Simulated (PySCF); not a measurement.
# MnBr₂: structure of the doublet

Aim: relax MnBr₂ as a doublet from a bent start, check by its vibrations whether the end is a minimum, and collect its spectrum and constants.

Computed with PySCF 2.14.0. Level: PBE0, basis Mn def2-SVP, Br def2-SVP, no relativity, density fitting.

**1. Starting geometry**

3 atoms, charge 0, spin multiplicity 2.

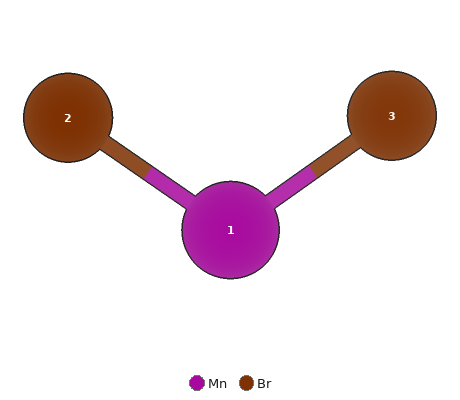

Start geometry, drawn with manganese purple, bromine brown; atoms are numbered from 1 in the order of the file.

```xyz
3
charge 0 multiplicity 2
Mn    0.0000    0.0000   -0.9913
Br    1.9086    0.0000    0.3451
Br   -1.9086    0.0000    0.3451
```

**2. Relaxing the doublet from the bent start**

One driver script runs all steps and calls PySCF; scf.py shows how it sets up the SCF of each step. The optimiser is the driver's own. Before each start the driver seeks the lowest SCF state from one or more starting densities and follows internal instabilities, so scf.py alone need not reach the same state.

The program finds C2v symmetry in the start, which this walk keeps. The walk stops when the largest gradient is under 0.0003 Eh/bohr and the energy has settled too.

scf.py

```python
from pyscf import gto, scf, dft
mol = gto.M(atom='''
Mn     0.000000     0.000000    -0.991344
Br     1.908600    -0.000000     0.345056
Br    -1.908600     0.000000     0.345056''',
    basis={'Mn': 'def2-SVP', 'Br': 'def2-SVP'},
    charge=0, spin=1)
mf = dft.UKS(mol, xc='PBE0')
mf.grids.atom_grid = (50, 194)
aux = {'Mn': 'def2-universal-JKFIT', 'Br': 'def2-universal-JKFIT'}
mf = mf.density_fit(auxbasis=aux)
mf.kernel()
```

Steps of the walk:

```csv
step,energy (Eh),change (kJ/mol),largest symmetric gradient (Eh/bohr)
0,-6297.749903,0.00,0.02162
1,-6297.753636,-9.80,0.01531
2,-6297.761275,-29.86,0.00771
3,-6297.765920,-42.05,0.00930
4,-6297.766832,-44.45,0.01153
5,-6297.767898,-47.24,0.00771
6,-6297.769255,-50.81,0.00192
7,-6297.769500,-51.45,0.00259
8,-6297.769602,-51.72,0.00019
9,-6297.769606,-51.73,0.00019
10,-6297.769606,-51.73,0.00001
```

The walk needed 49 s of wall time on 4 threads, shared host.

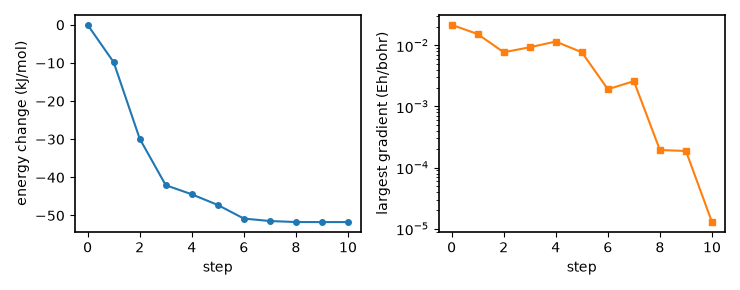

How energy and gradient fall.

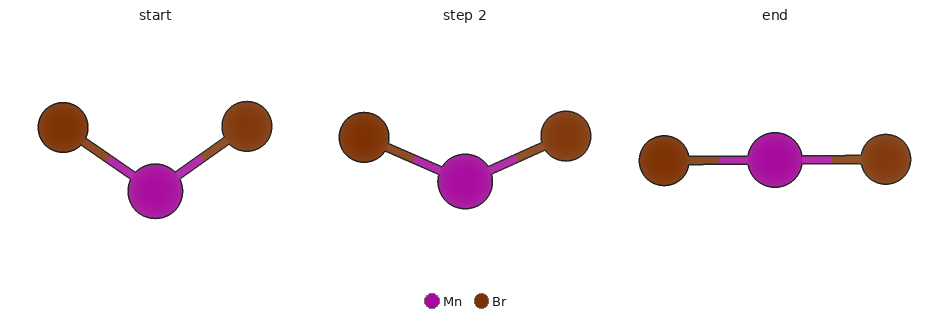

The geometry along the walk, at one scale.

After 10 steps and 51.7 kJ/mol it ends at D∞h: Mn–Br 2.301 Å (×2); Br–Mn–Br 180.0°.

**3. Hessian and properties**

On the finer grid the gradient is checked again; gradients at displacements of ±0.01 bohr then give force constants and infrared intensities.

Changes to scf.py since step 2:

```diff
@@ -3,3 +3,3 @@
-Mn     0.000000     0.000000    -0.991344
-Br     1.908600    -0.000000     0.345056
-Br    -1.908600     0.000000     0.345056''',
+Mn    -0.000000     0.000000     0.000000
+Br     2.301169     0.000000     0.000000
+Br    -2.301169     0.000000    -0.000000''',
@@ -9 +9 @@
-mf.grids.atom_grid = (50, 194)
+mf.grids.atom_grid = (75, 302)
```

This SCF starts from the last density.

Log of the central SCF (cycles and frontier levels):

```text
init E= -6297.76967656168
[... the frontier-level lines of each cycle are left out ...]
cycle= 1 E= -6297.7696765617  delta_E= -1.64e-11  |g|= 8.68e-06  |ddm|= 1.58e-05
Extra cycle  E= -6297.76967656157  delta_E= 1.28e-10  |g|= 1.97e-05  |ddm|= 2.95e-05
converged SCF energy = -6297.76967656157  <S^2> = 2.7222861  2S+1 = 3.4480638
```

The whole step took 27 s.

Geometry: D∞h; Mn–Br 2.301 Å (×2); Br–Mn–Br 180.0°.

Harmonic modes (main isotopes):

```tsv
ω (cm⁻¹)	IR (km/mol)
57	13.8
57	13.8
212	0.0
403	125
```

Every mode is real; the point is a minimum.

The SCF density has lower symmetry than the nuclear frame, so the modes carry no labels; pairs that should be degenerate can split.

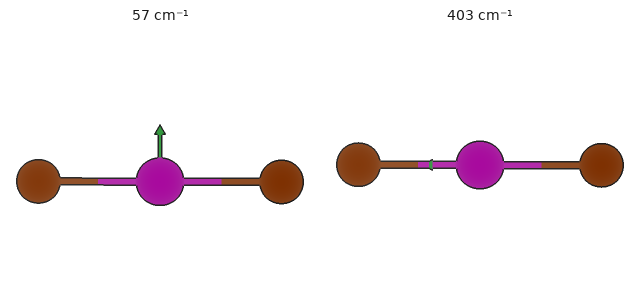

Displacements of 2 of the modes, as arrows (one member where a mode is degenerate).

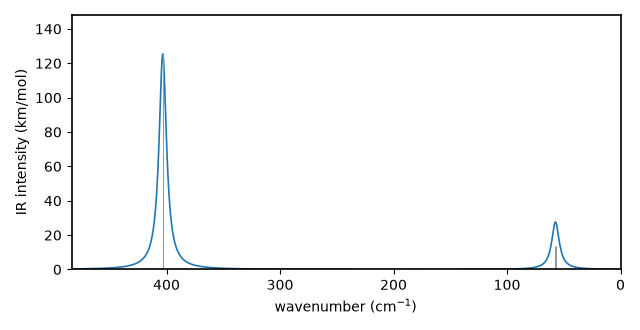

The harmonic infrared spectrum (widths in cm⁻¹). Lines are broadened to a width of 8 cm⁻¹ (Lorentzian).

Constants and moments:

| Item | Value |
| --- | --- |
| Dipole moment | 0.00 D |
| Highest occupied level | -7.95 eV |
| Lowest empty level | -3.53 eV |
| Rotational constants | 0.02017 cm⁻¹ |
| Zero-point energy | 4.4 kJ/mol |
| Principal polarisabilities | 34.2, 34.2, 93.7 bohr³ |
| Atomisation energy without zero-point energy | 437 kJ/mol |
| Principal traceless quadrupole moments about the centre of mass | -12.92, 6.46, 6.46 D Å |
| Entropy at 298.15 K and 1 bar (electronic part: spin only) | 311.4 J/(mol K) |
| Heat capacity Cp at 298.15 K | 59.4 J/(mol K) |
| Enthalpy at 298.15 K above 0 K | 15.21 kJ/mol |
| Rotational symmetry number | 2 |
| Spin squared ⟨S²⟩ | 2.722 |

Charges (e) and bond orders:

| atom | Mulliken | Löwdin | polar tensor | spin (Mulliken) | Mayer order to Mn1 |
| --- | --- | --- | --- | --- | --- |
| Mn1 | 0.70 | 0.43 | 1.27 | 1.18 | – |
| Br2,3 | -0.35 | -0.22 | -0.64 | -0.09 | 1.10 |

Mulliken populations on Mn1: s 6.52, p 12.48, d 5.30, f 0.00.

**4. Outcome**

| quantity | value |
| --- | --- |
| minimum | broken-symmetry (Ms = 1/2), D∞h |
| geometry | Mn–Br 2.301 Å (×2); Br–Mn–Br 180.0° |
| wavenumbers (cm⁻¹) | 57, 57, 212, 403 |
| dipole moment | 0.00 D |
| highest occupied, lowest empty level (either spin) | -7.95, -3.53 eV |
| polar-tensor charge of Mn1 | +1.27 e |
| zero-point energy | 4.4 kJ/mol |
| entropy at 298.15 K | 311.4 J/(mol K) |
| atomisation energy (no zero-point energy) | 437 kJ/mol |
| ⟨S²⟩ | 2.722 |

What this shows: The bent start (C2v) ends in a minimum of D∞h symmetry. The determinant is spin-contaminated (⟨S²⟩ = 2.72 against 0.75), so it is no pure spin state. In the infrared the band at 403 cm⁻¹ leads. The dipole vanishes although Mn1 carries +1.3 e by the polar tensor: the bond dipoles cancel. Only this shape and spin were tried, so other structures or states may lie lower. The determinant is spin-contaminated (⟨S²⟩ = 2.72, pure value 0.75). The SCF density has lower symmetry than the nuclear frame. Modes under about 90 cm⁻¹ are uncertain by tens of cm⁻¹. One determinant may miss the lowest occupation of an open d or f shell.

The search up to here took 2.3 min.
